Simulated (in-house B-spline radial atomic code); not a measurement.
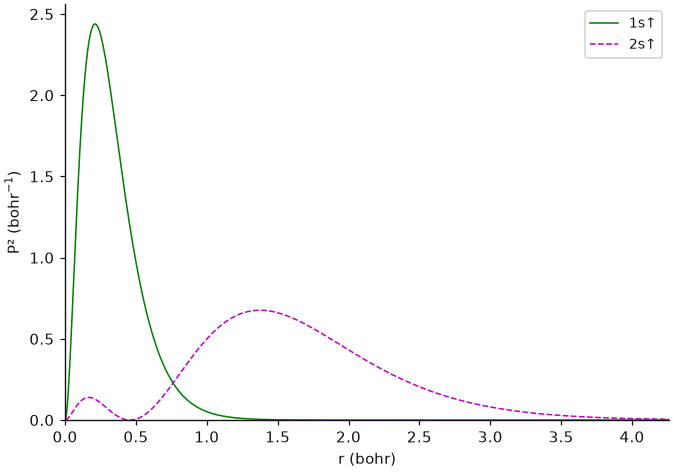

System: the boron ion B²⁺, configuration [He] 2s1 (high spin). Computed with an in-house B-spline radial code: scalar-relativistic (spin-free one-electron X2C) exchange-only LDA (Slater), spin-polarised, spherical fractional occupations, Fermi nucleus, basis-set limit. Radial functions and radii carry no picture-change correction.

```
Z = 5
electrons = 3.0
configuration = [He] 2s1
hamiltonian = x2c
method = lda,
spin_polarised = True
nucleus = fermi
rms_radius = 2.406
mass_number = 11
atomic_mass = 11.009305166
speed_of_light = 137.035999084
```

The run was one of a batch (task.json lists them), launched with:
```bash
python run_scf.py task.json out
```

The plot shows the radial probability densities P² of 1s up and 2s up.

Q: Describe it and give its main numbers.

Answer: 1s up: outer maximum at 0.212 bohr, ⟨r⟩ = 0.331 bohr, 0 nodes, eigenvalue −207.1 eV; 2s up: outer maximum at 1.37 bohr, ⟨r⟩ = 1.64 bohr, 1 node, eigenvalue −31.6 eV.

Cost: the run behind this took 0.1 s of wall time on one thread (processor not recorded).
